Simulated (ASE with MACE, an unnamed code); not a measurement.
# W in place of Co at several sites of (10-13) twin boundary in hcp Co with 11 % W, 8 of 8 solute atoms at the boundaries (70 atoms), part 3 of 4

Aim: make W in place of Co at several sites of (10-13) twin boundary in hcp Co with 11 % W, 8 of 8 solute atoms at the boundaries (70 atoms), relax each, and compare their energies.

unnamed code; Kohn-Sham DFT, PBE, PAW (set soft_2), plane waves.

The cell: 62 Co and 8 W. The cell is under 6 Å thick along one periodic direction. No spin–orbit coupling is included.

So far. Step 3 (Relaxation): The relaxation converged after 9 steps, 1.27 eV below its start, with a largest force component of 0.015 eV/Å. Step 5 (W on a site of Co, site Co1): The relaxation converged after 12 steps, 1.52 eV below its start, with a largest force component of 0.022 eV/Å.

### Step 6. W on a site of Co, site Co45

The site has 12 bonded neighbours (Co12) at 2.50 Å on average, in the lower grain. 

input.yaml

```yaml
crystal:
  lattice:
    - [8.59978, 0.0, 0.0]
    - [-2.22036, 4.53095, 0.0]
    - [0.0, 0.0, 20.79892]
  atoms:
    [... atom lines 1 to 41 left out ...]
    - { symbol: Co, position: [0.95355, 0.60674, 0.16986], spin: 1.7 }
    - { symbol: Co, position: [0.65313, 0.88062, 0.21596], spin: 1.7 }
    - { symbol: Co, position: [0.19648, 0.53887, 0.22495], spin: 1.7 }
    - { symbol: W, position: [0.89738, 0.81322, 0.27096], spin: 1.7 }
    - { symbol: Co, position: [0.43736, 0.46781, 0.2798], spin: 1.7 }
    - { symbol: Co, position: [0.14192, 0.74938, 0.32504], spin: 1.7 }
    - { symbol: Co, position: [0.68124, 0.40287, 0.33402], spin: 1.7 }
    [... atom lines 49 to 70 left out ...]
magnetization:
  spin_polarized: true
kpoints:
  mp_grid: { grid: [2, 4, 1] }
hamiltonian:
  xc: pbe
scf:
  occupations: { method: fermi_dirac, width: 0.1 }
  lower_state_search: "off"
output:
  forces: true
  eigenvalues: true
relax:
  f_tol: 0.05
  max_steps: 90
```

Command:

```sh
$ dft run input.yaml --threads 6 --pin off --max-ram 102400MiB --backend cuda --events-out ev --progress --plain --runs-dir out
```

Numbers of over 12 decimals in the logs are rounded to 6 here.

What it wrote:

```text
[...]
GPU FFT provider: cuFFT
GPU libraries: cuBLAS 13.8.2, cuFFT 12.4.0, cuSOLVER 12.3.4
Crystal: 70 atoms, lattice volume = 810.434 Å³
Basis set: ecut = 420 eV, 15875 PW (Γ), exchange–correlation on 120×72×288 points (8 copies of the dense FFT grid, shifted against one another)
Bands: 762, of which v1, the nominal top of the filled ones, is band 582 counted from 1 (581 counted from 0)
Symmetry: 1 space group operations
[...]
k-points: 6 of 8 (time reversal used)
[...]
Starting moments: Σ|m| = 105.4 μB on 62 of 70 sites
[...]
GPU buffer pool allocated for 311040 grid points (all kernels)
[...]
SCF iter   1: F=—  HF=-406285.852961 eV  |F-HF|=—  |Δ(HF+E_count)|=         —  Δρ=3.09e-1 (↑1.20e-1 ↓3.09e-1)  dr2=5.66e3  dr2_m=9.73e1  M=58.241 μB ∫|m|=62.162 μB  β_m=0.30  ethr=3.10e-3  ⟨swp⟩=4.1  Hψ=26733  notcnv=0  defer=759
[...]
SCF iter   3: F=—  HF=-406189.364325 eV  |F-HF|=—  |Δ(HF+E_count)|=    9.95e1  Δρ=1.60e-1 (↑9.43e-2 ↓1.60e-1)  dr2=1.55e3  dr2_m=1.38e1  M=60.026 μB ∫|m|=67.024 μB  β_m=0.30  ethr=3.10e-3  ⟨swp⟩=3.0  Hψ=19324  notcnv=0  defer=1130
[...]
SCF iter  11: F=—  HF=-406152.397622 eV  |F-HF|=—  |Δ(HF+E_count)|=   8.69e-2  Δρ=1.69e-2 (↑1.69e-2 ↓1.29e-2)  dr2=3.48e0  dr2_m=1.20e0  M=70.777 μB ∫|m|=82.059 μB  β_m=0.30  ethr=2.88e-4  ⟨swp⟩=1.8  Hψ=8296  notcnv=0  defer=1095
[...]
SCF iter  13: F=—  HF=-406152.989662 eV  |F-HF|=—  |Δ(HF+E_count)|=   3.22e-1  Δρ=2.81e-2 (↑2.19e-2 ↓2.81e-2)  dr2=2.47e1  dr2_m=7.69e-1  M=71.151 μB ∫|m|=82.907 μB  β_m=0.02  ethr=2.88e-4  ⟨swp⟩=2.6  Hψ=16029  notcnv=0  defer=1095  recentre
[...]
SCF iter  35: F=—  HF=-406152.690535 eV  |F-HF|=—  |Δ(HF+E_count)|=   1.10e-5  Δρ=6.18e-5 (↑4.96e-5 ↓6.18e-5)  dr2=7.38e-5  dr2_m=9.68e-6  M=72.738 μB ∫|m|=85.498 μB  β_m=0.29  ethr=3.88e-8  ⟨swp⟩=1.1  Hψ=8054  notcnv=0  defer=1091
SCF iter  36: F=-406152.690476 eV  HF=-406152.690534 eV  |F-HF|=5.83e-5  |Δ(HF+E_count)|=   1.03e-6  Δρ=4.82e-5 (↑3.74e-5 ↓4.82e-5)  dr2=6.21e-5  dr2_m=7.66e-6  M=72.737 μB ∫|m|=85.497 μB  ethr=5.37e-9  ⟨swp⟩=9.8  Hψ=34422  notcnv=0
SCF 1 converged in 36 iterations: F = -406152.690476 eV  dr2 = 6.21e-5
[...]
relax step   1: F+E_penalty+E_count = -406152.69047610 eV  Δ(F+E_penalty+E_count) = +0.000e0 eV  max|allowed force component| = 6.418e-1 eV/Å  Δτ_max = 0.0000 Å  (36 SCF iters, dr2 threshold 6.25e-5 eV, accepted)
[...]
relax step   2: F+E_penalty+E_count = -406152.78519888 eV  Δ(F+E_penalty+E_count) = -9.472e-2 eV  max|allowed force component| = 3.224e-1 eV/Å  Δτ_max = 0.0271 Å  (16 SCF iters, dr2 threshold 2.57e-5 eV, accepted)
[...]
relax step   3: F+E_penalty+E_count = -406152.82265283 eV  Δ(F+E_penalty+E_count) = -3.745e-2 eV  max|allowed force component| = 2.963e-2 eV/Å  Δτ_max = 0.0286 Å  (18 SCF iters, dr2 threshold 6.50e-6 eV, accepted)
[...]
relax step   4: F+E_penalty+E_count = -406152.82265315 eV  Δ(F+E_penalty+E_count) = -3.161e-7 eV  max|allowed force component| = 2.958e-2 eV/Å  Δτ_max = 0.0000 Å  (12 SCF iters, accepted)
SCF converged after 12 iterations
Magnetization: 72.8506 μB (617.9253 up, 545.0747 down)
Absolute magnetization: 85.6720 μB (∫|ρ↑−ρ↓|, with the PAW one-centre terms)
[...]
Per-site moments (μB) at R_I (Å): [(0.733294, 0.963148), (-0.241028, 1.023282), (0.778054, 1.022166), (1.168548, 1.014758), (0.869392, 0.988857), [...]
Free energy (F): -406152.822653 eV
[...]
Internal energy: -406150.322954 eV  (E = F + TS)
E sigma→0 (E₀):  -406151.572803 eV
Entropy (-TS):   -2.499700 eV (-35.710 meV/atom)
Fermi energy:    19.177982 eV
[...]
Σ components = -406152.822653   (vs F -406152.822653, Δ=0.00e0)
--- Forces (eV/Å), atoms counted from 1 ---
  atom   1  Co    -0.00241187    -0.00584927    -0.00288167
  atom   2  W     -0.00016868    -0.00460630    -0.01803785
  atom   3  Co    -0.00512221    -0.00141958     0.00252064
  atom   4  Co    -0.00797908    -0.00325099     0.00766609
[...]
atom  70  W      0.00258392     0.00507431     0.00971819
  max |Σ_I F_I| component: 1.97e-5 eV/Å
--- Band table (eV; the first three rows and the last of 12) ---
[...]
--- Relaxed structure (4 steps of the walk, 4 accepted, 0 SCFs on fresh bases) ---
  F+E_penalty+E_count = -406152.82265315 eV   max|allowed force component| = 2.958e-2 eV/Å
  atoms:
    - { symbol: Co, position: [0.222711, 0.310237, 0.00437002] }
    - { symbol: W, position: [0.914210, 0.077123, 0.048306] }
    - { symbol: Co, position: [0.475275, 0.239599, 0.053295] }
    - { symbol: Co, position: [0.166451, 0.024387, 0.107004] }
[...]
- { symbol: W, position: [0.124417, 0.984783, 0.547758] }
```

Wall time 30 s (1 × NVIDIA H100 80GB HBM3 with 6 threads of AMD EPYC 7R13 (Zen 3), shared host); peak memory 2.4 GiB.

That memory is the host's; the program planned 33.2 GiB on the GPU.

The program notes that starting moments were not kept.

The relaxation converged after 4 steps, 0.132 eV below its start, with a largest force component of 0.030 eV/Å.

### Step 7. W on a site of Co, site Co14

The site has 12 bonded neighbours (Co12) at 2.51 Å on average, in the lower grain. 

Input and log are left out; they have the form of those shown for this kind of step.

Run time: 38 s. Hardware: 1 × NVIDIA H100 80GB HBM3 with 6 threads of AMD EPYC 7R13 (Zen 3), shared host; peak memory 2.4 GiB.

That memory is the host's; the program planned 33.2 GiB on the GPU.

The relaxation converged after 5 steps, 0.117 eV below its start, with a largest force component of 0.018 eV/Å.

### Step 8. W on a site of Co, site Co3

The site has 11 bonded neighbours (Co7W4) at 2.58 Å on average, in the lower grain. 

input.yaml, the sections that differ from step 6:

```yaml
crystal:
  lattice:
    - [8.59978, 0.0, 0.0]
    - [-2.22036, 4.53095, 0.0]
    - [0.0, 0.0, 20.79892]
  atoms:
    - { symbol: Co, position: [0.22299, 0.31058, 0.00493], spin: 1.7 }
    - { symbol: W, position: [0.91534, 0.07776, 0.04965] }
    - { symbol: W, position: [0.47571, 0.24021, 0.0536], spin: 1.7 }
    - { symbol: Co, position: [0.16722, 0.02364, 0.10749], spin: 1.7 }
    - { symbol: Co, position: [0.70492, 0.17356, 0.11747], spin: 1.7 }
    - { symbol: Co, position: [0.40906, 0.95129, 0.16096], spin: 1.7 }
    [... atom lines 7 to 70 left out ...]
# magnetization, kpoints, hamiltonian, scf, output, relax: as in step 6
```

What it wrote:

```text
[...]
GPU FFT provider: cuFFT
GPU libraries: cuBLAS 13.8.2, cuFFT 12.4.0, cuSOLVER 12.3.4
Crystal: 70 atoms, lattice volume = 810.434 Å³
Basis set: ecut = 420 eV, 15875 PW (Γ), exchange–correlation on 120×72×288 points (8 copies of the dense FFT grid, shifted against one another)
Bands: 762, of which v1, the nominal top of the filled ones, is band 582 counted from 1 (581 counted from 0)
Symmetry: 1 space group operations
[...]
k-points: 6 of 8 (time reversal used)
[...]
Starting moments: Σ|m| = 105.4 μB on 62 of 70 sites
[...]
GPU buffer pool allocated for 311040 grid points (all kernels)
[...]
SCF iter   1: F=—  HF=-406263.926289 eV  |F-HF|=—  |Δ(HF+E_count)|=         —  Δρ=2.54e-1 (↑9.96e-2 ↓2.54e-1)  dr2=5.91e3  dr2_m=6.69e1  M=61.667 μB ∫|m|=66.610 μB  β_m=0.30  ethr=3.10e-3  ⟨swp⟩=4.2  Hψ=26666  notcnv=0  defer=749
[...]
SCF iter   3: F=—  HF=-406189.255905 eV  |F-HF|=—  |Δ(HF+E_count)|=    5.36e1  Δρ=1.80e-1 (↑1.03e-1 ↓1.80e-1)  dr2=3.38e3  dr2_m=1.83e1  M=61.502 μB ∫|m|=68.565 μB  β_m=0.30  ethr=3.10e-3  ⟨swp⟩=3.0  Hψ=19068  notcnv=0  defer=1152
[...]
SCF iter  12: F=—  HF=-406152.017791 eV  |F-HF|=—  |Δ(HF+E_count)|=   8.28e-2  Δρ=1.56e-2 (↑1.56e-2 ↓1.13e-2)  dr2=1.79e0  dr2_m=1.17e0  M=75.497 μB ∫|m|=86.614 μB  β_m=0.30  ethr=1.06e-4  ⟨swp⟩=2.0  Hψ=8758  notcnv=0  defer=1093
[...]
SCF iter  14: F=—  HF=-406152.970971 eV  |F-HF|=—  |Δ(HF+E_count)|=   8.10e-1  Δρ=3.53e-2 (↑2.71e-2 ↓3.53e-2)  dr2=5.08e1  dr2_m=5.62e-1  M=75.488 μB ∫|m|=87.087 μB  β_m=0.04  ethr=1.06e-4  ⟨swp⟩=2.5  Hψ=15854  notcnv=0  defer=1091  recentre
[...]
SCF iter  35: F=—  HF=-406152.255482 eV  |F-HF|=—  |Δ(HF+E_count)|=   5.97e-6  Δρ=1.68e-4 (↑7.57e-5 ↓1.68e-4)  dr2=4.26e-4  dr2_m=2.66e-5  M=76.633 μB ∫|m|=88.693 μB  β_m=0.24  ethr=1.23e-8  ⟨swp⟩=2.0  Hψ=14769  notcnv=0  defer=1091
SCF iter  36: F=-406152.255434 eV  HF=-406152.255471 eV  |F-HF|=3.66e-5  |Δ(HF+E_count)|=   1.14e-5  Δρ=5.82e-5 (↑4.48e-5 ↓5.82e-5)  dr2=4.53e-5  dr2_m=8.60e-6  M=76.631 μB ∫|m|=88.691 μB  ethr=5.37e-9  ⟨swp⟩=9.6  Hψ=36606  notcnv=0
SCF 1 converged in 36 iterations: F = -406152.255434 eV  dr2 = 4.53e-5
[...]
relax step   1: F+E_penalty+E_count = -406152.25543422 eV  Δ(F+E_penalty+E_count) = +0.000e0 eV  max|allowed force component| = 1.510e0 eV/Å  Δτ_max = 0.0000 Å  (36 SCF iters, dr2 threshold 6.25e-5 eV, accepted)
[... from here on, the SCF cycles and remarks between the steps are left out ...]
relax step   2: F+E_penalty+E_count = -406152.63299032 eV  Δ(F+E_penalty+E_count) = -3.776e-1 eV  max|allowed force component| = 4.734e-1 eV/Å  Δτ_max = 0.1224 Å  (21 SCF iters, dr2 threshold 1.00e-4 eV, accepted)
relax step   3: F+E_penalty+E_count = -406152.68759071 eV  Δ(F+E_penalty+E_count) = -5.460e-2 eV  max|allowed force component| = 1.545e-1 eV/Å  Δτ_max = 0.0454 Å  (20 SCF iters, dr2 threshold 1.40e-5 eV, accepted)
relax step   4: F+E_penalty+E_count = -406152.68403876 eV  Δ(F+E_penalty+E_count) = +3.552e-3 eV  max|allowed force component| = 4.332e-1 eV/Å  Δτ_max = 0.2000 Å  (35 SCF iters, rejected (line search))
relax step   5: F+E_penalty+E_count = -406152.72246850 eV  Δ(F+E_penalty+E_count) = -3.488e-2 eV  max|allowed force component| = 9.571e-2 eV/Å  Δτ_max = 0.0970 Å  (35 SCF iters, accepted)
relax step   6: F+E_penalty+E_count = -406152.74015263 eV  Δ(F+E_penalty+E_count) = -1.768e-2 eV  max|allowed force component| = 8.331e-2 eV/Å  Δτ_max = 0.1000 Å  (34 SCF iters, accepted)
relax step   7: F+E_penalty+E_count = -406152.74843399 eV  Δ(F+E_penalty+E_count) = -8.281e-3 eV  max|allowed force component| = 8.452e-2 eV/Å  Δτ_max = 0.0949 Å  (20 SCF iters, dr2 threshold 2.66e-6 eV, accepted)
relax step   8: F+E_penalty+E_count = -406152.75029978 eV  Δ(F+E_penalty+E_count) = -1.866e-3 eV  max|allowed force component| = 7.183e-2 eV/Å  Δτ_max = 0.0702 Å  (21 SCF iters, dr2 threshold 5.41e-6 eV, accepted)
relax step   9: F+E_penalty+E_count = -406152.75243836 eV  Δ(F+E_penalty+E_count) = -2.139e-3 eV  max|allowed force component| = 2.245e-2 eV/Å  Δτ_max = 0.0259 Å  (17 SCF iters, dr2 threshold 3.73e-6 eV, accepted)
relax step  10: F+E_penalty+E_count = -406152.75244069 eV  Δ(F+E_penalty+E_count) = -2.335e-6 eV  max|allowed force component| = 2.232e-2 eV/Å  Δτ_max = 0.0000 Å  (11 SCF iters, accepted)
SCF converged after 11 iterations
Magnetization: 76.4413 μB (619.7206 up, 543.2794 down)
Absolute magnetization: 88.5392 μB (∫|ρ↑−ρ↓|, with the PAW one-centre terms)
[...]
Per-site moments (μB) at R_I (Å): [(0.530274, 0.975240), (-0.243056, 1.016055), (-0.117232, 1.039165), (0.976736, 1.007745), (0.917564, 0.977709), [...]
Free energy (F): -406152.752441 eV
[...]
Internal energy: -406150.285190 eV  (E = F + TS)
E sigma→0 (E₀):  -406151.518815 eV
Entropy (-TS):   -2.467251 eV (-35.246 meV/atom)
Fermi energy:    19.180954 eV
[...]
Σ components = -406152.752441   (vs F -406152.752441, Δ=0.00e0)
--- Forces (eV/Å), atoms counted from 1 ---
  atom   1  Co    -0.00403954     0.00624427     0.00562115
  atom   2  W      0.00175812    -0.01116146     0.01896541
  atom   3  W     -0.01527959     0.02080355     0.01494375
  atom   4  Co     0.00768137    -0.01004990    -0.00325992
[...]
atom  70  W     -0.00114423    -0.00027057     0.00223865
  max |Σ_I F_I| component: 1.23e-4 eV/Å
--- Band table (eV; the first three rows and the last of 12) ---
[...]
--- Relaxed structure (10 steps of the walk, 9 accepted, 0 SCFs on fresh bases) ---
  F+E_penalty+E_count = -406152.75244069 eV   max|allowed force component| = 2.232e-2 eV/Å
  atoms:
    - { symbol: Co, position: [0.231452, 0.360723, 0.0037467] }
    - { symbol: W, position: [0.930128, 0.100390, 0.051842] }
    - { symbol: W, position: [0.517791, 0.295915, 0.050265] }
    - { symbol: Co, position: [0.187050, 0.064141, 0.107041] }
[...]
- { symbol: W, position: [0.120913, 0.979450, 0.547362] }
```

Elapsed: 81 s, on 1 × NVIDIA H100 80GB HBM3 with 6 threads; peak memory 2.4 GiB.

That memory is the host's; the program planned 33.2 GiB on the GPU.

The relaxation converged after 10 steps, 0.497 eV below its start, with a largest force component of 0.022 eV/Å.

Local excerpt of 13 atoms (numbers count through the whole input) about the W atom, after relaxation; x, y, z are measured from there.

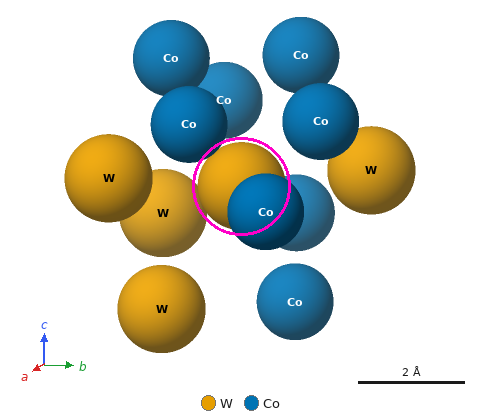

The atoms of the table, within 3.0 Å (arrows a, b, c point along x, y, z); some may hide others; the central atom is ringed.

```csv
atom,x,y,z,distance (Å),bonds,moment (μB)
W3,0.00,0.00,0.00,0.00,12,-0.12
Co40,0.87,1.83,1.50,2.52,11,0.80
Co21,-0.61,0.87,-2.29,2.52,10,0.87
W38,0.88,-2.37,0.18,2.53,11,-0.09
Co5,1.99,-0.44,1.53,2.54,11,0.92
W38,-1.34,2.16,0.18,2.55,11,-0.09
Co41,-1.22,0.80,2.35,2.77,12,1.43
Co6,-0.12,-1.43,2.36,2.77,12,1.46
Co1,-2.61,0.29,-0.97,2.80,11,0.53
W56,0.44,-1.45,-2.37,2.81,10,-0.15
Co4,-2.33,-1.05,1.18,2.82,12,0.98
W36,-1.82,-2.11,-0.96,2.94,11,-0.11
Co37,2.68,1.29,0.06,2.98,11,0.81
```

The column of bonds counts only the pairs Co-Co within 3.12 Å, Co-W within 3.12 Å, W-W within 3.12 Å; other neighbours, such as metal atoms beside each other in a compound, aren't counted, and periodic images can show an atom twice.

The largest move is 0.35 Å, by W3.

### Step 9. W on a site of Co, site Co42

The site has 12 bonded neighbours (Co12) at 2.51 Å on average, in the lower grain. 

Input and log are left out; they have the form of those shown for this kind of step.

The job ended after 80 s (1 × NVIDIA H100 80GB HBM3 with 6 threads of AMD EPYC 7R13 (Zen 3), shared host; peak memory 2.4 GiB; 4.9 min of CPU time).

That memory is the host's; the program planned 33.2 GiB on the GPU.

The relaxation converged after 10 steps, 0.806 eV below its start, with a largest force component of 0.015 eV/Å.

The surroundings of the W atom, after relaxation, nearest first, numbered as they follow in the input and with coordinates relative to it.

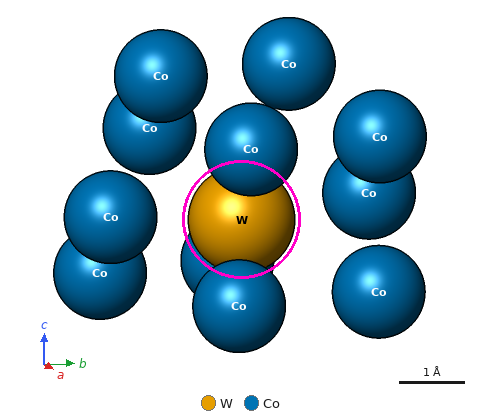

The atoms of the table, within 2.7 Å (arrows a, b, c point along x, y, z); some may hide others; the central atom is ringed.

```
atom      x      y      z  distance (Å)  bonds  moment (μB)
 W42   0.00   0.00   0.00          0.00     11        -0.22
 Co4   0.96   1.97  -1.06          2.43     11         0.34
Co39   2.16  -0.47  -1.07          2.46     11         0.09
Co40  -2.30   0.24  -0.92          2.49     11         0.58
 Co5  -1.22  -1.99  -0.93          2.51     11         0.64
 Co7   1.07  -2.28   0.23          2.53     12         0.78
 Co7  -1.15   2.25   0.23          2.53     12         0.78
 Co8  -2.10  -1.03   1.20          2.63     12         1.45
Co10   0.16  -1.31   2.29          2.64     12         1.50
 Co9   1.11   1.96   1.38          2.64     12         1.50
Co44   2.24  -0.30   1.38          2.65     12         1.48
Co45  -0.95   0.94   2.29          2.65     12         1.51
```

The column of bonds counts only the pairs Co-Co within 3.08 Å, Co-W within 3.08 Å, W-W within 3.11 Å; other neighbours, such as metal atoms beside each other in a compound, aren't counted, and periodic images can show an atom twice.

The largest move is 1.17 Å, by Co37.

### Step 10. W on a site of Co, site Co35

The site has 12 bonded neighbours (Co8W4) at 2.56 Å on average, in the upper grain. 

Input and log are left out; they have the form of those shown for this kind of step.

Elapsed: 47 s, on 1 × NVIDIA H100 80GB HBM3 with 6 threads of AMD EPYC 7R13 (Zen 3), shared host; peak memory 2.4 GiB.

That memory is the host's; the program planned 33.2 GiB on the GPU.

The relaxation converged after 5 steps, 0.395 eV below its start, with a largest force component of 0.026 eV/Å.

Local excerpt of 13 atoms (numbers count through the whole input) about the W atom, after relaxation; x, y, z are measured from there.

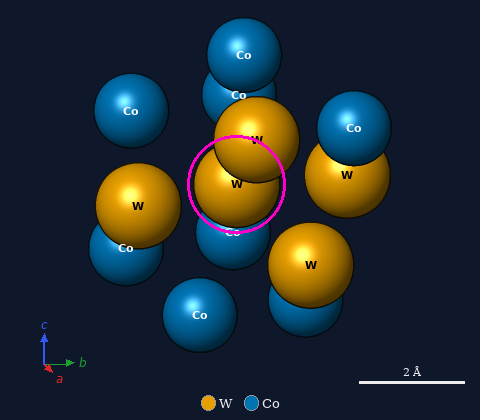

The atoms of the table, within 2.9 Å (arrows a, b, c point along x, y, z); some may hide others; the central atom is ringed.

```
atom      x      y      z  distance (Å)  bonds  moment (μB)
 W35   0.00   0.00   0.00          0.00     12        -0.07
Co68  -0.89  -1.87   1.34          2.46     12         0.82
Co33  -2.03   0.46   1.34          2.47     12         0.79
 W70   1.26  -2.18  -0.09          2.52     12        -0.11
 W70  -0.96   2.35  -0.09          2.54     12        -0.11
Co30   0.20   0.10   2.55          2.56     12         1.28
Co53  -2.17   0.38  -1.36          2.59     12         0.98
Co18  -1.08  -1.93  -1.37          2.60     12         1.10
 W54   2.16   0.99  -1.20          2.66     12        -0.12
Co17   1.00  -0.93  -2.31          2.68     12         1.00
Co52  -0.12   1.36  -2.31          2.69     12         1.06
Co67   1.27   2.02   1.25          2.70     12         0.23
 W32   2.59  -0.15   1.37          2.94     12        -0.16
```

The column of bonds counts only the pairs Co-Co within 3.12 Å, Co-W within 3.12 Å, W-W within 3.12 Å; other neighbours, such as metal atoms beside each other in a compound, aren't counted, and periodic images can show an atom twice.

The largest move is 0.13 Å, by W54.

### Step 11. W on a site of Co, site Co43

The site has 12 bonded neighbours (Co12) at 2.50 Å on average, in the lower grain. 

Input and log are left out; they have the form of those shown for this kind of step.

Run time: 38 s. Hardware: 1 × NVIDIA H100 80GB HBM3 with 6 threads of AMD EPYC 7R13 (Zen 3), shared host; peak memory 2.4 GiB.

That memory is the host's; the program planned 33.2 GiB on the GPU.

The relaxation converged after 4 steps, 0.139 eV below its start, with a largest force component of 0.040 eV/Å.

Local excerpt of 13 atoms (numbers count through the whole input) about the W atom, after relaxation; x, y, z are measured from there.

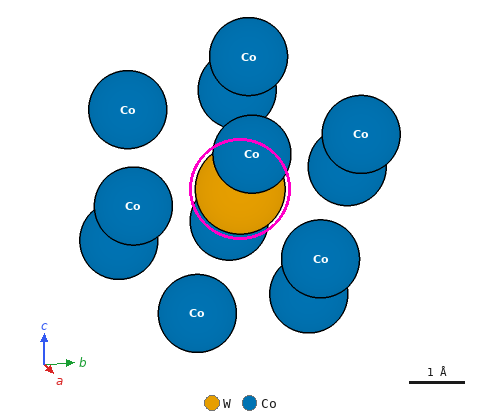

The atoms of the table, within 2.6 Å (arrows a, b, c point along x, y, z); some may hide others; the central atom is ringed.

```csv
atom,x,y,z,distance (Å),bonds,moment (μB)
W43,0.00,0.00,0.00,0.00,12,-0.30
Co5,-0.22,1.34,-2.09,2.49,11,0.32
Co40,0.95,-1.02,-2.07,2.49,11,0.36
Co7,2.09,1.03,-0.89,2.49,12,1.08
Co8,-1.10,2.27,0.06,2.52,12,1.17
Co11,-2.08,0.42,1.37,2.53,12,1.42
Co46,-0.94,-1.89,1.38,2.53,12,1.43
Co8,1.12,-2.27,0.06,2.53,12,1.17
Co13,0.21,0.11,2.54,2.55,12,1.48
Co6,-2.28,0.32,-1.13,2.56,12,1.14
Co41,-1.14,-2.02,-1.11,2.57,12,1.13
Co45,2.28,-0.31,1.19,2.59,12,1.47
Co10,1.17,2.00,1.19,2.61,12,1.49
```

The column of bonds counts only the pairs Co-Co within 3.12 Å, Co-W within 3.12 Å, W-W within 3.12 Å; other neighbours, such as metal atoms beside each other in a compound, aren't counted, and periodic images can show an atom twice.

The largest move is 0.07 Å, by Co5.

(Part 3 of 4 ends here.)

[Logs are printed without paths, hosts, clocks, repeated set-up lines and the standing remarks that a program may print on its own settings, such as how far it seeks lower states.]

[Hosts, paths, dates, database ids (printed as entryN), source tags and the programs' standing remarks are cut or masked in the printed files.]
